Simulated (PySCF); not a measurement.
**CHF3O (SMILES OC(F)(F)F) at 5 levels**

Wanted: a comparison of 5 runs (HF/3-21G, PBE0/def2-SVP, B3LYP/6-31G*, BP86/cc-pVTZ, CCSD(T)/def2-SVP) of CHF3O. Input form: a Python script.

The calculation is run with PySCF 2.14.0.

### 1 Starting point

CHF3O: 6 atoms, total charge 0, spin state singlet. As SMILES, `OC(F)(F)F`. The shape is that of a PBE0-D4/def2-TZVP optimisation.

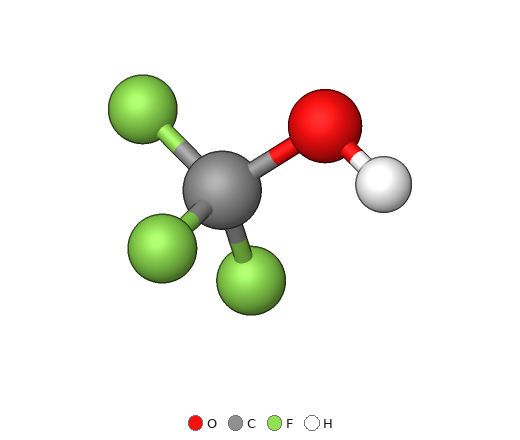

The structure, seen from a chosen angle (oxygen red, carbon grey, fluorine green, hydrogen white).

### 2 Energy and forces at HF/3-21G (run 1)

The input, calc.py:

```python
from pyscf import gto

mol = gto.Mole()
mol.atom = '''
O     -0.515139     0.430291     1.949064
C      0.236594    -0.403079    -0.322387
F     -1.679022    -0.552367    -1.971551
F      1.225676    -2.675096    -0.044975
F      1.973441     1.110592    -1.373075
H     -1.241550     2.089848     1.763114
'''
mol.charge = 0
mol.unit = 'bohr'
mol.basis = '3-21g'
mol.spin = 0
mol.verbose = 4
mol.max_memory = 1860
mol.build()

mf = mol.RHF()
mf.conv_tol = 1e-10
mf.kernel()
if not mf.converged:
    mf = mf.newton().run(mf.mo_coeff, mf.mo_occ)

etot = mf.e_tot
print('E(%s) = %.9f' % ('HF', etot))
grad = mf.nuc_grad_method().kernel()
mf.analyze()
```

Command:

```console
$ OMP_NUM_THREADS=1 python calc.py
```

The program printed:

```text
PySCF version 2.14.0

[... 77 lines left out ...]
One-electron Energy =                 -979.523626558953310
[... 6 lines left out ...]
MO #2   energy= -26.2261445220143  occ= 2
[... 4 lines left out ...]
MO #7   energy= -1.65067743986029  occ= 2
[... 4 lines left out ...]
MO #12  energy= -0.839732231268837 occ= 2
[... 4 lines left out ...]
MO #17  energy= -0.65803484288541  occ= 2
[... 4 lines left out ...]
MO #22  energy= 0.232617407786642  occ= 0
[... 4 lines left out ...]
MO #27  energy= 0.891682473382393  occ= 0
[... 4 lines left out ...]
MO #32  energy= 1.77753401072569   occ= 0
[... 4 lines left out ...]
MO #37  energy= 2.33742224295295   occ= 0
[... 4 lines left out ...]
MO #42  energy= 2.51209700792576   occ= 0
[... 4 lines left out ...]
MO #47  energy= 4.76639602400377   occ= 0
[... 17 lines left out ...]
pop of  1 C 3px           0.02626
pop of  1 C 3py           0.02623
pop of  1 C 3pz           0.03330
pop of  2 F 1s            1.99983
pop of  2 F 2s            1.84272
pop of  2 F 3s            0.00294
pop of  2 F 2px           1.71644
pop of  2 F 2py           1.94120
pop of  2 F 2pz           1.77665
pop of  2 F 3px           0.00064
pop of  2 F 3py           0.00076
pop of  2 F 3pz           0.00093
pop of  3 F 1s            1.99983
pop of  3 F 2s            1.83263
pop of  3 F 3s            0.00293
pop of  3 F 2px           1.87539
pop of  3 F 2py           1.60126
pop of  3 F 2pz           1.94069
pop of  3 F 3px           0.00070
pop of  3 F 3py           0.00064
pop of  3 F 3pz           0.00104
pop of  4 F 1s            1.99983
pop of  4 F 2s            1.84273
pop of  4 F 3s            0.00294
pop of  4 F 2px           1.75295
pop of  4 F 2py           1.80251
pop of  4 F 2pz           1.87883
pop of  4 F 3px           0.00075
pop of  4 F 3py           0.00069
pop of  4 F 3pz           0.00090
pop of  5 H 1s            0.65083
pop of  5 H 2s            0.01372
 ** Mulliken atomic charges  **
charge of    0O =     -0.45388
charge of    1C =      0.93780
charge of    2F =     -0.28213
charge of    3F =     -0.25510
charge of    4F =     -0.28213
charge of    5H =      0.33545
Dipole moment(X, Y, Z, Debye): -1.05391,  2.15124,  0.44445
```

It took 3.6 s on 1 thread of Intel Xeon at 2.50GHz (Skylake/Cascade Lake), shared host; peak memory 0.12 GiB.

### 3 Energy and gradient at PBE0/def2-SVP (run 2)

The input, run.py:

```python
import pyscf.grad
from pyscf import gto, dft

mol = gto.M(
    atom=[
    ('O', (-0.272600, 0.227700, 1.031400)),
    ('C', (0.125200, -0.213300, -0.170600)),
    ('F', (-0.888500, -0.292300, -1.043300)),
    ('F', (0.648600, -1.415600, -0.023800)),
    ('F', (1.044300, 0.587700, -0.726600)),
    ('H', (-0.657000, 1.105900, 0.933000)),
],
    max_memory=1860,
    verbose=3,
    charge=0,
    basis='def2-svp',
)

mf = dft.RKS(mol, xc='pbe0')
mf.conv_tol = 1e-10
mf.grids.level = 5
mf.kernel()
if not mf.converged:
    mf = mf.newton().run(mf.mo_coeff, mf.mo_occ)

e_tot = mf.e_tot
print(f'total energy: {e_tot:.8f} hartree')
grad = mf.Gradients().kernel()
mf.analyze()
```

Command:

```console
$ OMP_NUM_THREADS=1 python run.py
```

The program printed:

```text
converged SCF energy = -412.763140019727
total energy: -412.76314002 hartree
--------------- RKS gradients ---------------
         x                y                z
0 O    -0.0016944380     0.0025572573     0.0032184302
1 C    -0.0001157106     0.0003156263    -0.0002310923
2 F    -0.0020041432    -0.0004632325    -0.0021195358
3 F     0.0008793205    -0.0020429012     0.0003106933
4 F     0.0021620503     0.0014298025    -0.0014438968
5 H     0.0007711448    -0.0017912711     0.0002640867
----------------------------------------------
**** MO energy ****
MO #1   energy= -24.8150675724891  occ= 2
MO #2   energy= -24.8117352719568  occ= 2
MO #3   energy= -24.8116671033407  occ= 2
MO #4   energy= -19.2760875111269  occ= 2
MO #5   energy= -10.5303990916037  occ= 2
MO #6   energy= -1.35665738998096  occ= 2
MO #7   energy= -1.25606853252367  occ= 2
MO #8   energy= -1.24838547630567  occ= 2
MO #9   energy= -1.1198138460268   occ= 2
MO #10  energy= -0.730976478326139 occ= 2
MO #11  energy= -0.661277121022577 occ= 2
MO #12  energy= -0.632600998937684 occ= 2
MO #13  energy= -0.626108672314257 occ= 2
MO #14  energy= -0.509667338730738 occ= 2
MO #15  energy= -0.497491225189556 occ= 2
MO #16  energy= -0.49091089078713  occ= 2
MO #17  energy= -0.461761322081162 occ= 2
MO #18  energy= -0.460374898370461 occ= 2
MO #19  energy= -0.434195669555438 occ= 2
MO #20  energy= -0.42832007709197  occ= 2
MO #21  energy= -0.381385225334344 occ= 2
MO #22  energy= 0.0513299676500441 occ= 0
MO #23  energy= 0.195337988184042  occ= 0
MO #24  energy= 0.206997958673283  occ= 0
MO #25  energy= 0.225226956307362  occ= 0
MO #26  energy= 0.293177441640706  occ= 0
MO #27  energy= 0.344107107760193  occ= 0
MO #28  energy= 0.462405042233521  occ= 0
MO #29  energy= 0.465411412786264  occ= 0
MO #30  energy= 0.474917581688476  occ= 0
MO #31  energy= 0.577382881409755  occ= 0
MO #32  energy= 0.929337859670055  occ= 0
MO #33  energy= 0.941744643839034  occ= 0
MO #34  energy= 0.974955586921824  occ= 0
MO #35  energy= 1.0912644831421    occ= 0
MO #36  energy= 1.09789742424931   occ= 0
MO #37  energy= 1.10397821301908   occ= 0
MO #38  energy= 1.19524843121226   occ= 0
MO #39  energy= 1.24931351450616   occ= 0
MO #40  energy= 1.33356207708247   occ= 0
MO #41  energy= 1.34265305420746   occ= 0
MO #42  energy= 1.37690422165473   occ= 0
MO #43  energy= 1.40308303663438   occ= 0
MO #44  energy= 1.44835022396943   occ= 0
MO #45  energy= 1.5186906914005    occ= 0
MO #46  energy= 1.53399781165899   occ= 0
MO #47  energy= 1.55258515148443   occ= 0
MO #48  energy= 1.66959983050748   occ= 0
MO #49  energy= 1.76966686333155   occ= 0
MO #50  energy= 1.84270336793316   occ= 0
MO #51  energy= 1.9276853281182    occ= 0
MO #52  energy= 1.96118342878337   occ= 0
MO #53  energy= 1.97890910583497   occ= 0
MO #54  energy= 1.9855230719087    occ= 0
MO #55  energy= 2.19967764758445   occ= 0
MO #56  energy= 2.75434235429188   occ= 0
MO #57  energy= 2.9070654468426    occ= 0
MO #58  energy= 2.90887996817348   occ= 0
MO #59  energy= 3.00322576994836   occ= 0
MO #60  energy= 3.03555491337953   occ= 0
MO #61  energy= 3.03648247449347   occ= 0
MO #62  energy= 3.04418319902363   occ= 0
MO #63  energy= 3.04759011339298   occ= 0
MO #64  energy= 3.05212373880187   occ= 0
MO #65  energy= 3.05942605764193   occ= 0
MO #66  energy= 3.17248042179466   occ= 0
MO #67  energy= 3.24722200560649   occ= 0
MO #68  energy= 3.24785340118827   occ= 0
MO #69  energy= 3.44926734359697   occ= 0
MO #70  energy= 3.54728463239498   occ= 0
MO #71  energy= 3.56640315430182   occ= 0
MO #72  energy= 3.70047267639801   occ= 0
MO #73  energy= 3.7827205514578    occ= 0
MO #74  energy= 3.85787199499447   occ= 0
MO #75  energy= 3.8946482818693    occ= 0
 ** Mulliken atomic charges  **
charge of    0O =     -0.44559
charge of    1C =      0.87971
charge of    2F =     -0.26891
charge of    3F =     -0.24115
charge of    4F =     -0.26891
charge of    5H =      0.34485
Dipole moment(X, Y, Z, Debye): -0.89828,  1.77301,  0.54729
```

It took 50 s on 1 thread of Intel Xeon at 2.50GHz (Skylake/Cascade Lake), shared host; peak memory 0.73 GiB.

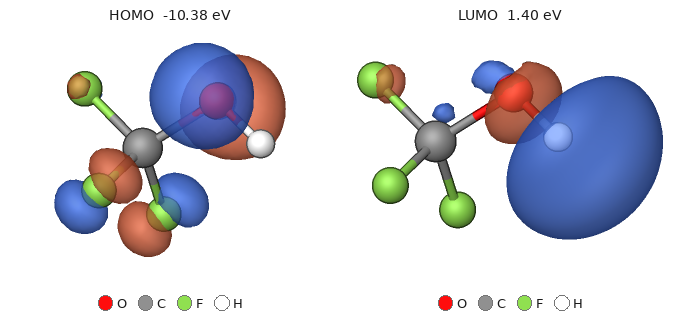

Frontier orbitals of this run, surfaces at ±0.2 Å^-3/2.

Runs 3 to 4 aren't shown in full; the table further down has their settings and results.

### 4 A single-point energy at CCSD(T)/def2-SVP (run 5)

The input, job.py:

```python
from pyscf import gto, scf, cc

mol = gto.M(
    atom='''
O   -0.272600   0.227700   1.031400
C    0.125200  -0.213300  -0.170600
F   -0.888500  -0.292300  -1.043300
F    0.648600  -1.415600  -0.023800
F    1.044300   0.587700  -0.726600
H   -0.657000   1.105900   0.933000
''',
    verbose=3,
    basis='def2-svp',
    max_memory=1860,
)

myscf = scf.RHF(mol)
myscf.conv_tol = 1e-10
myscf.kernel()
if not myscf.converged:
    myscf = myscf.newton().run(myscf.mo_coeff, myscf.mo_occ)

mycc = cc.CCSD(myscf, frozen=5)
mycc.kernel()
e_t = mycc.ccsd_t()
e_tot = mycc.e_tot + e_t
print('E = %.10f Eh' % e_tot)
dip = myscf.dip_moment()
pop, q = myscf.mulliken_pop()
```

Command:

```console
$ OMP_NUM_THREADS=1 python job.py
```

The program printed:

```text
converged SCF energy = -411.324888294837
E(CCSD) = -412.2011990479193  E_corr = -0.8763107530820857
CCSD(T) correction = -0.0169693345924324
E = -412.2181683825 Eh
Dipole moment(X, Y, Z, Debye): -0.96957,  1.91108,  0.59816
 ** Mulliken pop  **
pop of  0 O 1s            1.99060
pop of  0 O 2s            1.06127
pop of  0 O 3s            0.66373
pop of  0 O 2px           1.06678
pop of  0 O 2py           0.89760
pop of  0 O 2pz           0.91116
pop of  0 O 3px           0.68996
pop of  0 O 3py           0.49070
pop of  0 O 3pz           0.54636
pop of  0 O 3dxy          0.00122
pop of  0 O 3dyz          0.00310
pop of  0 O 3dz^2         0.00710
pop of  0 O 3dxz          0.00315
pop of  0 O 3dx2-y2       0.00152
pop of  1 C 1s            1.98923
pop of  1 C 2s            0.86041
pop of  1 C 3s           -0.05512
pop of  1 C 2px           0.55022
pop of  1 C 2py           0.56531
pop of  1 C 2pz           0.61398
pop of  1 C 3px           0.08890
pop of  1 C 3py           0.09591
pop of  1 C 3pz           0.08282
pop of  1 C 3dxy          0.05166
pop of  1 C 3dyz          0.04358
pop of  1 C 3dz^2         0.04692
pop of  1 C 3dxz          0.06059
pop of  1 C 3dx2-y2       0.04467
pop of  2 F 1s            1.99134
pop of  2 F 2s            1.12925
pop of  2 F 3s            0.79908
pop of  2 F 2px           1.05024
pop of  2 F 2py           1.19910
pop of  2 F 2pz           1.09179
pop of  2 F 3px           0.63392
pop of  2 F 3py           0.73338
pop of  2 F 3pz           0.65865
pop of  2 F 3dxy          0.00090
pop of  2 F 3dyz          0.00071
pop of  2 F 3dz^2         0.00122
pop of  2 F 3dxz          0.00440
pop of  2 F 3dx2-y2       0.00184
pop of  3 F 1s            1.99134
pop of  3 F 2s            1.13114
pop of  3 F 3s            0.78982
pop of  3 F 2px           1.16139
pop of  3 F 2py           0.97778
pop of  3 F 2pz           1.20582
pop of  3 F 3px           0.69910
pop of  3 F 3py           0.57290
pop of  3 F 3pz           0.72398
pop of  3 F 3dxy          0.00324
pop of  3 F 3dyz          0.00151
pop of  3 F 3dz^2         0.00156
pop of  3 F 3dxz          0.00034
pop of  3 F 3dx2-y2       0.00305
pop of  4 F 1s            1.99134
pop of  4 F 2s            1.12925
pop of  4 F 3s            0.79908
pop of  4 F 2px           1.07515
pop of  4 F 2py           1.10534
pop of  4 F 2pz           1.16064
pop of  4 F 3px           0.65049
pop of  4 F 3py           0.67314
pop of  4 F 3pz           0.70233
pop of  4 F 3dxy          0.00325
pop of  4 F 3dyz          0.00151
pop of  4 F 3dz^2         0.00103
pop of  4 F 3dxz          0.00199
pop of  4 F 3dx2-y2       0.00129
pop of  5 H 1s            0.66137
pop of  5 H 2s            0.03671
pop of  5 H 2px           0.02169
pop of  5 H 2py           0.03938
pop of  5 H 2pz           0.01288
 ** Mulliken atomic charges  **
charge of    0O =     -0.33426
charge of    1C =      0.96092
charge of    2F =     -0.29582
charge of    3F =     -0.26298
charge of    4F =     -0.29582
charge of    5H =      0.22797
```

Run time: 44 s. Hardware: 1 thread of Intel Xeon at 2.50GHz (Skylake/Cascade Lake), shared host; peak memory 0.35 GiB.

### 5 All runs side by side

```
run                               level  integration grid  Cartesian functions  energy (Eh)  dipole moment (D) of the reference  HOMO energy (eV)  LUMO energy (eV)  wall time
  1                            HF/3-21G                 –                   no  -409.416696                                2.44            -15.52              6.33      3.6 s
  2                       PBE0/def2-SVP                 5                   no  -412.763140                                2.06            -10.38              1.40       50 s
  3  B3LYP/6-31G* (Cartesian functions)                 5                  yes  -413.456715                                1.96             -9.72              1.48       43 s
  4                        BP86/cc-pVTZ                 5                   no  -413.636977                                1.89             -8.59              0.07    2.7 min
  5                    CCSD(T)/def2-SVP                 –                   no  -412.218168                                2.22            -15.70              4.46       44 s
```

### 6 Outcome

```
                                          quantity          value
                               run 5: total energy  -412.21817 Eh
       run 5: dipole moment (Hartree–Fock density)         2.22 D
        run 5: HOMO energy (Hartree–Fock orbitals)      -15.70 eV
        run 5: LUMO energy (Hartree–Fock orbitals)        4.46 eV
      run 5: HOMO–LUMO gap (Hartree–Fock orbitals)       20.16 eV
run 5: correlation energy (5 core orbitals frozen)     -893.3 mEh
                             run 5: (T) correction     -16.97 mEh
                              run 5: T1 diagnostic          0.011
```

In words: Over runs 1, 2, 3, 4 the dipole moment (its size) runs from 1.89 D (BP86/cc-pVTZ) to 2.44 D (HF/3-21G). The two ends differ in method and basis. Over runs 1, 2, 3, 4 the HOMO–LUMO gap runs from 8.65 eV (BP86/cc-pVTZ) to 21.85 eV (HF/3-21G). Totals of different functionals can't be ranked against each other. All runs together took 5 min, the longest 2.7 min.
